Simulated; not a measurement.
## Electronic structure of H$_{3}$Pt$_{27}$N (slab) in real space

The calculation's input:

```
crystal:
  lattice:
    - [8.3240610281, 0.0, 0.0]
    - [4.1620305141, 7.208848313, 0.0]
    - [0.0, 0.0, 21.5310449126]
  atoms:
    - { symbol: Pt, position: [0.1111111111, 0.1111111111, 0.3947787966] }
    - { symbol: Pt, position: [0.4444444444, 0.1111111111, 0.3947787966] }
    - { symbol: Pt, position: [0.7777777778, 0.1111111111, 0.3947787966] }
    - { symbol: Pt, position: [0.1111111111, 0.4444444444, 0.3947787966] }
    - { symbol: Pt, position: [0.4444444444, 0.4444444444, 0.3947787966] }
    - { symbol: Pt, position: [0.7777777778, 0.4444444444, 0.3947787966] }
    - { symbol: Pt, position: [0.1111111111, 0.7777777778, 0.3947787966] }
    - { symbol: Pt, position: [0.4444444444, 0.7777777778, 0.3947787966] }
    - { symbol: Pt, position: [0.7777777778, 0.7777777778, 0.3947787966] }
    - { symbol: Pt, position: [-0.1111111111, 0.2222222222, 0.5] }
    - { symbol: Pt, position: [0.2222222222, 0.2222222222, 0.5] }
    - { symbol: Pt, position: [0.5555555556, 0.2222222222, 0.5] }
    - { symbol: Pt, position: [-0.1111111111, 0.5555555556, 0.5] }
    - { symbol: Pt, position: [0.2222222222, 0.5555555556, 0.5] }
    - { symbol: Pt, position: [0.5555555556, 0.5555555556, 0.5] }
    - { symbol: Pt, position: [-0.1111111111, 0.8888888889, 0.5] }
    - { symbol: Pt, position: [0.2222222222, 0.8888888889, 0.5] }
    - { symbol: Pt, position: [0.5555555556, 0.8888888889, 0.5] }
    - { symbol: Pt, position: [0.0, 0.0, 0.6052212034] }
    - { symbol: Pt, position: [0.3333333333, 0.0, 0.6052212034] }
    - { symbol: Pt, position: [0.6666666667, 0.0, 0.6052212034] }
    - { symbol: Pt, position: [0.0, 0.3333333333, 0.6052212034] }
    - { symbol: Pt, position: [0.3333333333, 0.3333333333, 0.6052212034] }
    - { symbol: Pt, position: [0.6666666667, 0.3333333333, 0.6052212034] }
    - { symbol: Pt, position: [0.0, 0.6666666667, 0.6052212034] }
    - { symbol: Pt, position: [0.3333333333, 0.6666666667, 0.6052212034] }
    - { symbol: Pt, position: [0.6666666667, 0.6666666667, 0.6052212034] }
    - { symbol: "N", position: [0.3333333333, 0.3333333333, 0.7050770167] }
    - { symbol: H, position: [0.4474603198, 0.3333333333, 0.7217970598] }
    - { symbol: H, position: [0.2192060242, 0.4474599971, 0.7217970598] }
    - { symbol: H, position: [0.3333346242, 0.2192057015, 0.7217970598] }
scf:
  occupations: { method: gaussian, width: 0.1 }
output:
  forces: true
  write_density: true
  write_potential: true
  elf: true
  volumetric_format: npy
hamiltonian:
  xc: pbe
  dispersion: d3bj
kpoints:
  mp_grid: { grid: [3, 3, 1] }
efield:
  axis: 3
  dipole_correction: true
relax:
  f_tol: 0.02
  max_steps: 80
  constraints: [{ sites: [0, 1, 2, 3, 4, 5, 6, 7, 8] }]
```

Command:

```sh
dft run input.yaml --threads 8 --pin off --max-ram 24576MiB --backend cpu --events-out ev --progress --plain --runs-dir out
```

The fields are those of the relaxed geometry.

All numbers below come from DFT PBE+D3(BJ), scalar-relativistic, plane waves, PAW.

In a PAW calculation such maps are meaningful between the atoms, not at the nuclei.

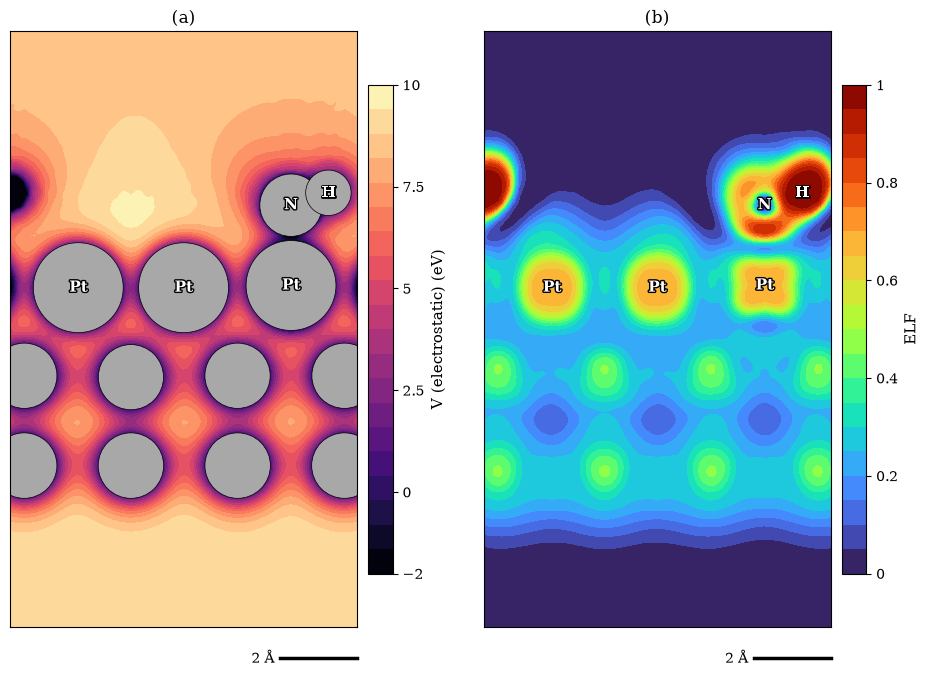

Figure 1. (a) electrostatic potential (local pseudopotential plus Hartree) felt by an electron; (b) ELF on the (010) plane of the calculation cell, a cut from vacuum to vacuum. Grey discs cover the atomic cores in the potential map.

**Read the bonding off the picture.**

The section cuts through Pt, N and H sites.
Atoms just off the plane (Pt, 0.8 Å away) can leave unmarked features too.
N–H (1.02 Å): the ELF climbs to about 1 towards the hydrogen, as it does in any bond to H: a covalent bond by its length.
Pt–N (2.09 Å): the ELF peaks at about 0.90 in the valence shell of N, 0.6 Å from its nucleus, and is about 0.25 at the midpoint.
The features right at Pt lie inside the PAW spheres, where the map follows smoothed inner orbitals and isn't to be read closely.

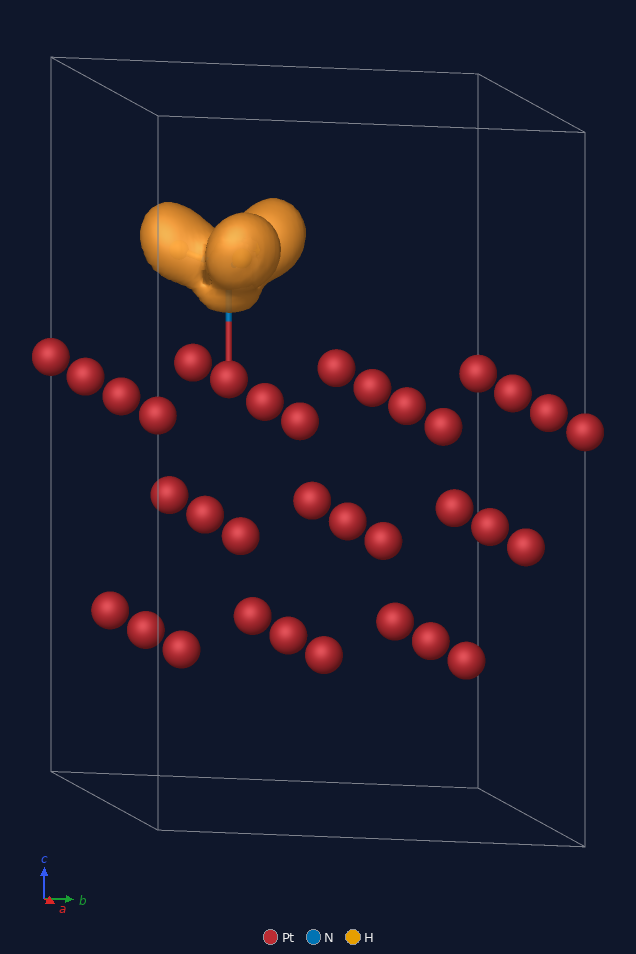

Figure 2. Isosurface of the ELF at 0.7 (orange), seen slightly off an axis. Core shells and regions of very low density are left out. Sticks mark near contacts.

**Where are the electrons localised?**

At this value the surface marks out one joined region spread over several atoms (H, N), in which their bonds and any lone pairs are merged, counted in one cell of 31 atoms. Counts are for one cell; the picture repeats the cell along the surface.

**Does the calculation give a band gap?**

It is metallic or semimetallic at this level of theory: no gap opens.

Run time: the PBE+D3(BJ) relaxation behind this (31 atoms in its input) took 51 s of wall time on 8 threads of Intel Xeon 6975P-C (Granite Rapids), with a peak memory of 5.7 GiB. The host was shared, so the time is rough. The program was a development build.
